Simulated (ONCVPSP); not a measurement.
# Pseudopotential generation for Sb: ONCV, PBE

Aim: build the potential from the settings below, then test how well it stands in for the atom: other configurations, scattering, ghost states and the plane-wave cutoff that it needs.

The numbers are computed with ONCVPSP 4.0.1 (PBE, scalar-relativistic, spin-unpolarised reference atom).

### 1 Settings

Typed settings, in words:

```json
{
  "element": "antimony (Sb, Z = 51)",
  "type": "optimised norm-conserving Vanderbilt (ONCV)",
  "frozen core": "[Kr]",
  "valence charge": "15",
  "reference configuration": "4d10 5s2 5p3",
  "partial waves": "5s: rc 1.75 bohr, ncon 5, nbas 10, qcut 4.6 1/bohr, 2 projectors, debl 3.3 Ha; 5p: rc 2.00 bohr, ncon 5, nbas 8, qcut 3.8 1/bohr, 2 projectors, debl 1.8 Ha; 4d: rc 1.30 bohr, ncon 4, nbas 8, qcut 11 1/bohr, 2 projectors, debl 0.9 Ha",
  "local potential": "polynomial inside 1.10 bohr (lpopt 1, dvloc0 0 Ha)",
  "core correction": "Teter function, fcfact 2.5, rcfact 1.7"
}
```

### 2 The generation run

File Sb.dat:

```
# ATOM AND REFERENCE CONFIGURATION
# atsym  z   nc   nv     iexc    psfile
  Sb 51.00    8    3        4      upf
#
#   n    l    f
    1    0    2.00
    2    0    2.00
    2    1    6.00
    3    0    2.00
    3    1    6.00
    3    2   10.00
    4    0    2.00
    4    1    6.00
    4    2   10.00
    5    0    2.00
    5    1    3.00
#
# PSEUDOPOTENTIAL AND OPTIMIZATION
# lmax
    2
#
#   l,   rc,      ep,       ncon, nbas, qcut
    0    1.75    0.00    5   10    4.60
    1    2.00    0.00    5    8    3.80
    2    1.30    0.00    4    8   11.00
#
# LOCAL POTENTIAL
# lloc, lpopt,  rc(5),   dvloc0
    4    1    1.10    0.00
#
# VANDERBILT-KLEINMAN-BYLANDER PROJECTORs
# l, nproj, debl
    0    2    3.30
    1    2    1.80
    2    2    0.90
#
# MODEL CORE CHARGE
# icmod, fcfact, rcfact
    3    2.50    1.70
#
# LOG DERIVATIVE ANALYSIS
# epsh1, epsh2, depsh
   -3.00    5.00    0.02
#
# OUTPUT GRID
# rlmax, drl
    6.00    0.01
#
# TEST CONFIGURATIONS
# ncnf
    4
# nvcnf
#   n    l    f
    3
    4    2   10.00
    5    0    2.00
    5    1    2.00
#
    3
    4    2   10.00
    5    0    2.00
    5    1    1.00
#
    3
    4    2   10.00
    5    0    2.00
    5    1    0.00
#
    3
    4    2    9.00
    5    0    2.00
    5    1    4.00
#
```

On the command line:

```bash
$ oncvpsp.x < Sb.dat > Sb.out
```

What the program wrote to Sb.out (without the consistency checks and plot data):

```text
ONCVPSP  (Optimized Norm-Conservinng Vanderbilt PSeudopotential)
scalar-relativistic version 4.0.1

#   n    l    f        energy (Ha)
    1    0    2.00    -1.1137177E+03
    2    0    2.00    -1.6947481E+02
    2    1    6.00    -1.5214197E+02
    3    0    2.00    -3.3226150E+01
    3    1    6.00    -2.7576610E+01
    3    2   10.00    -1.8957814E+01
    4    0    2.00    -5.4695594E+00
    4    1    6.00    -3.7406078E+00
    4    2   10.00    -1.2313839E+00
    5    0    2.00    -4.7152657E-01
    5    1    3.00    -1.7742736E-01

Reference configufation results
  iterations    25
  all-electron total energy (Ha)   -6.48145081D+03

Begin loop to  construct optimized pseudo wave functions
and semi-local pseudopoentials for all angular momenta

   Wellstate for l =  0  n =  7
     eigenvalue =   2.8285
     asymptotic potential =   3.3285
     half-point radius =  3.4006

Calculating optimized projector #   1

 for l=   0

    Fraction of norm inside rc  0.284524
    Optimizing pswf for qcut=   4.60 a_B^-1,  ecut=  10.60 Ha
    Residual kinetic energy error=  9.42D-04 Ha

    Energy error per electron        Cutoff
         Ha          eV             Ha
         0.01000     0.27211        4.77
         0.00100     0.02721        8.97
         0.00010     0.00272       87.34
         0.00001     0.00027      100.92

Calculating optimized projector #   2

 for l=   0

    Fraction of norm inside rc  0.103370
    Optimizing pswf for qcut=   4.60 a_B^-1,  ecut=  10.60 Ha
    Residual kinetic energy error=  5.44D-04 Ha

    Energy error per electron        Cutoff
         Ha          eV             Ha
         0.01000     0.27211        8.46
         0.00100     0.02721       10.18
         0.00010     0.00272       12.12
         0.00001     0.00027       27.16

   Wellstate for l =  1  n =  6
     eigenvalue =   1.6226
     asymptotic potential =   2.1226
     half-point radius =  3.1200

Calculating optimized projector #   1

 for l=   1

    Fraction of norm inside rc  0.206050
    Optimizing pswf for qcut=   3.81 a_B^-1,  ecut=   7.24 Ha
    Residual kinetic energy error=  1.03D-03 Ha

    Energy error per electron        Cutoff
         Ha          eV             Ha
         0.01000     0.27211        1.79
         0.00100     0.02721        8.00
         0.00010     0.00272       43.37
         0.00001     0.00027       50.84

Calculating optimized projector #   2

 for l=   1

    Fraction of norm inside rc  0.252561
    Optimizing pswf for qcut=   3.81 a_B^-1,  ecut=   7.24 Ha
    Residual kinetic energy error=  6.20D-02 Ha

    Energy error per electron        Cutoff
         Ha          eV             Ha
         0.01000     0.27211       34.09
         0.00100     0.02721       60.58
         0.00010     0.00272       68.07
         0.00001     0.00027       76.33

WARNING wellstate: negative energy specified for n= 5 l=  2
WARNING scattering state with energy  0.25000000
WARNING will be used for the first projector

   Wellstate for l =  2  n =  5
     eigenvalue =   0.2500
     asymptotic potential =   0.7500
     half-point radius =  5.6637

Calculating optimized projector #   1

 for l=   2

    Fraction of norm inside rc  0.776957
    Optimizing pswf for qcut=  11.00 a_B^-1,  ecut=  60.53 Ha
    Residual kinetic energy error=  3.68D-06 Ha

    Energy error per electron        Cutoff
         Ha          eV             Ha
         0.01000     0.27211       36.78
         0.00100     0.02721       45.46
         0.00010     0.00272       51.98
         0.00001     0.00027       58.04

Calculating optimized projector #   2

 for l=   2

    Fraction of norm inside rc  0.032717
    Optimizing pswf for qcut=  11.00 a_B^-1,  ecut=  60.53 Ha
    Residual kinetic energy error=  5.02D-07 Ha

    Energy error per electron        Cutoff
         Ha          eV             Ha
         0.01000     0.27211       25.86
         0.00100     0.02721       36.95
         0.00010     0.00272       46.01
         0.00001     0.00027       52.95

Construct Vanderbilt / Kleinmman-Bylander projectors

B matrix Hermiticity error, ll=   0
   1   2   -2.6267E-04

  Orthonormal projector coefficients  7.5028E+00  5.2981E+00

B matrix Hermiticity error, ll=   1
   1   2    1.2966E-04

  Orthonormal projector coefficients  1.7230E+01  2.7804E+00

B matrix Hermiticity error, ll=   2
   1   2    1.4858E-04

  Orthonormal projector coefficients -2.6883E+00 -6.7405E-01

Model core correction analysis
  based on d2Exc/dn_idn_j

d2excae - all-electron derivatives

   -2.369498D-02   -6.398737D-03   -2.920914D-03
   -6.398397D-03   -2.515822D-02   -2.009702D-02
   -2.920766D-03   -2.009632D-02   -2.193077D-02

d2excps - pseudofunction derivatives with no core correction

   -3.758185D-02   -7.533634D-03   -3.313808D-03
   -7.533216D-03   -2.603568D-02   -2.051163D-02
   -3.313674D-03   -2.051114D-02   -2.209167D-02

rms 2nd derivative error    4.677009E-03

rmatch, rhocmatch    0.8566   16.2715

Teter function model core charge with specified parameters

d2excps - pseudofunction derivatives with core correction

   -2.490277D-02   -6.427515D-03   -2.955907D-03
   -6.427247D-03   -2.482129D-02   -2.001128D-02
   -2.955789D-03   -2.001038D-02   -2.186310D-02

rms 2nd derivative error    4.210732E-04

Pseudoatom total energy  -81.523758

Diagnostic tests using Vanderbilt-Kleinman-Bylander pseudopotentials
  1 or more projectors used as specified by nproj input data

   l    rcore       rmatch      e in        delta e   norm test  slope test

   0   1.7559690   1.8092840  -0.4715266  -0.0000013   1.0000553   1.0000185
run_diag: lschvkbbe ERROR   2   2   0  60  2.82847344E+00  2.49562609E+00
   0   1.7559690   1.8092840   2.8284734  -0.3328473   2.7921345   1.0586372

   1   2.0029607   2.0637749  -0.1774274   0.0000010   1.0000194   1.0000106
   1   2.0029607   2.0637749   1.6225726  -0.0000080   1.0031258   1.0031258

   2   1.3020205   1.3415526  -1.2313839  -0.0000483   1.0001930   1.0001975
   2   1.3020205   1.3415526   0.2500000  -0.0000683   1.0004022   1.0004022

 Testing for bound ghosts
   n   l    E NL Schr. Eq   E Basis Diag.   E Cutoff

       0                       -3.787867    144.38  WARNING - GHOST(-)
   1   0       -0.471528       -0.465984    144.38

   2   1       -0.177426       -0.164732     74.84

   3   2       -1.231432       -1.231012    203.57

 Testing for highly-localized positive-energy ghosts
       l    <radius>/rc     E Basis Diag.   E Cutoff

       1        0.310285        1.662664     74.84  WARNING - GHOST(+)

Test configuration 0

   n   l     f        eae           eps        diff
   1   0  2.0000-1113.71769235
   2   0  2.0000 -169.47480926
   2   1  6.0000 -152.14197159
   3   0  2.0000  -33.22614957
   3   1  6.0000  -27.57660970
   3   2 10.0000  -18.95781436
   4   0  2.0000   -5.46955942
   4   1  6.0000   -3.74060781
   4   2 10.0000   -1.23138386   -1.23143214   -4.83D-05
   5   0  2.0000   -0.47152657   -0.47152785   -1.28D-06
   5   1  3.0000   -0.17742736   -0.17742639    9.67D-07

    Total energies and differences
      AE_ref= -6.48145081D+03  AE_tst= -6.48145081D+03  dif=  0.00D+00
      PS_ref= -8.15237579D+01  PS_tst= -8.15237579D+01  dif=  2.13D-13
      PSP excitation error= -2.13D-13

Test configuration 1

   n   l     f        eae           eps        diff
   1   0  2.0000-1114.03413789
   2   0  2.0000 -169.78975401
   2   1  6.0000 -152.45709383
   3   0  2.0000  -33.54052377
   3   1  6.0000  -27.89099726
   3   2 10.0000  -19.27218047
   4   0  2.0000   -5.78291286
   4   1  6.0000   -4.05387737
   4   2 10.0000   -1.54373569   -1.54238537    1.35D-03
   5   0  2.0000   -0.75847059   -0.75848335   -1.28D-05
   5   1  2.0000   -0.44074538   -0.44077771   -3.23D-05

    Total energies and differences
      AE_ref= -6.48145081D+03  AE_tst= -6.48114516D+03  dif=  3.06D-01
      PS_ref= -8.15237579D+01  PS_tst= -8.12180202D+01  dif=  3.06D-01
      PSP excitation error= -8.37D-05

Test configuration 2

   n   l     f        eae           eps        diff
   1   0  2.0000-1114.40503870
   2   0  2.0000 -170.15759820
   2   1  6.0000 -152.82527887
   3   0  2.0000  -33.90719696
   3   1  6.0000  -28.25769439
   3   2 10.0000  -19.63884373
   4   0  2.0000   -6.14729266
   4   1  6.0000   -4.41798677
   4   2 10.0000   -1.90576267   -1.90213489    3.63D-03
   5   0  2.0000   -1.08105357   -1.08128102   -2.27D-04
   5   1  1.0000   -0.73798249   -0.73821718   -2.35D-04

    Total energies and differences
      AE_ref= -6.48145081D+03  AE_tst= -6.48055833D+03  dif=  8.92D-01
      PS_ref= -8.15237579D+01  PS_tst= -8.06309334D+01  dif=  8.93D-01
      PSP excitation error= -3.41D-04

Test configuration 3

psatom: WARNING lschvkbb convergence error n,l,iter=   1   0  51
ea(ii),et,emin,emax -1.368103E+00 -1.390945E+00 -1.390945E+00 -1.390945E+00
run_config: WARNING for fully non-local PS atom, stg. 1
 WARNING no output for configuration 4

Test configuration 4

psatom: WARNING lschvkbb convergence error n,l,iter=   1   0  29
ea(ii),et,emin,emax -5.078560E-01 -5.102019E-01 -5.102019E-01 -5.102019E-01
run_config: WARNING for fully non-local PS atom, stg. 1
 WARNING no output for configuration 5
```

Wall time 3.4 s (1 thread of AMD EPYC 9R45, shared host).

The projector energies used in the d channel were -1.231, 0.250 Ha; the program set a typed value aside.

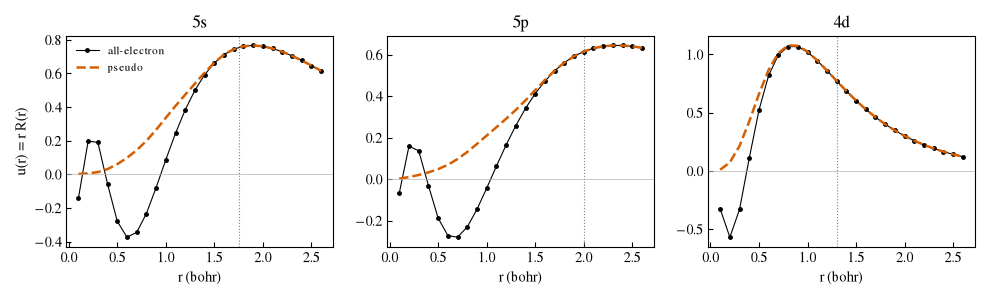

Bound waves of the atom and their pseudo partners (5s, 5p, 4d), with the matching radii dotted. The curves join 26 sampled radii, too few to resolve the innermost nodes.

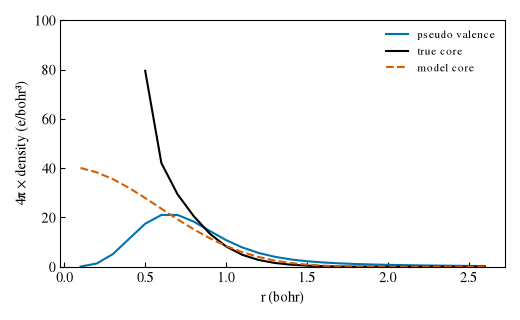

Valence density, true core and model core. The true core is left out near the nucleus, where the program caps it.

### 3 Transferability, from the output's test configurations

2 tests gave no usable energy difference (4d10 5s2 5p0; 4d9 5s2 5p4).

Excitation and ionisation energies from 4d10 5s2 5p3, with the error of the potential.

| valence configuration | charge | ΔE all-electron (eV) | error AE − PS (meV) |
| --- | --- | --- | --- |
| 4d10 5s2 5p2 | +1 | 8.317 | -2.3 |
| 4d10 5s2 5p1 | +2 | 24.286 | -9.3 |

### 4 Does it scatter like the atom?

Taken from the files of the generation run. The phase is arctan(r·R′/R) of the radial function R, unwrapped, with energies in Ha. A pole is an energy at which the radial function vanishes at the test radius. The pseudo phase is shifted by a multiple of π to meet the all-electron one at the reference energy. Levels narrower than the energy grid can be missing from the poles. The last column is the largest difference on the grid between −0.5 and +0.5 Ha.

| channel | radius (bohr) | reference (Ha) | poles AE | poles PS | window around the reference with phases within 0.05 rad (Ha) | largest difference near zero (rad) |
| --- | --- | --- | --- | --- | --- | --- |
| s | 1.78 | -0.47 | 2.82 | 2.82 | the whole range | 0.000 |
| p | 2.03 | -0.18 | 2.35 | 1.66, 2.39 | below 1.7 | 0.002 |
| d | 1.32 | -1.23 | 0.27 | 0.27 | the whole range | 0.000 |

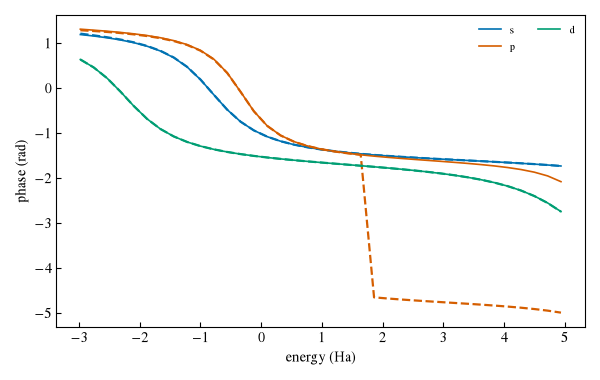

Phases by channel: all-electron solid, pseudo dashed.

### 5 Convergence and ghost test

Read off the output, the cutoffs (Ha) at which the residual kinetic energy of the hardest occupied pseudo-wave falls to 1 and 0.1 mHa per electron: 45 Ha and 87 Ha.

The program's own ghost test: GHOST(-) flagged for s at -103.1 eV; GHOST(+) flagged for p at 45.2 eV.

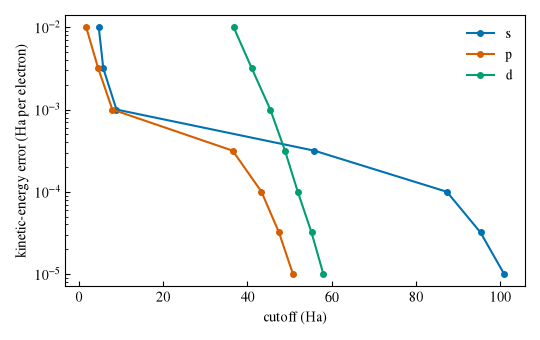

Convergence profile of the first projector's wave in each channel.

### 6 Summary of results

| quantity | value |
| --- | --- |
| cutoffs for 1 and 0.1 mHa per electron, occupied waves | 45 Ha and 87 Ha |
| bound ghosts | s at -103.07 eV |
| GHOST(+) flags | p at 45 eV |
| largest test error (AE − PS) | -9.3 meV, for 4d10 5s2 5p1 (2 tests unsolved) |
| largest phase difference near zero energy, channels read | 0.002 rad |
| rms error of d²Exc/dn², without and with the model core | 4.68 and 0.42 mHa |
| projector energies reset by the program | d: -1.231, 0.250 Ha |

**Reading.** It has a bound ghost (s), a state that the atom doesn't have, and that rules the file out. The worst unpolarised test, 4d10 5s2 5p1, is off by 9.3 meV on 24.3 eV; by total energies transferability rates as good where solved. Atomic tests can pass in spite of a ghost, since they solve only for the levels asked. Of the tests 2 gave no usable energy difference, which is a warning in itself. By its cutoff, 45 Ha for the looser tolerance, it is hard. At the looser tolerance the 4d wave is the slowest; 5s needs 9 Ha. Near zero energy the phases of the channels with partial waves agree within 0.002 rad. The program also flags highly localised states, GHOST(+) (p).
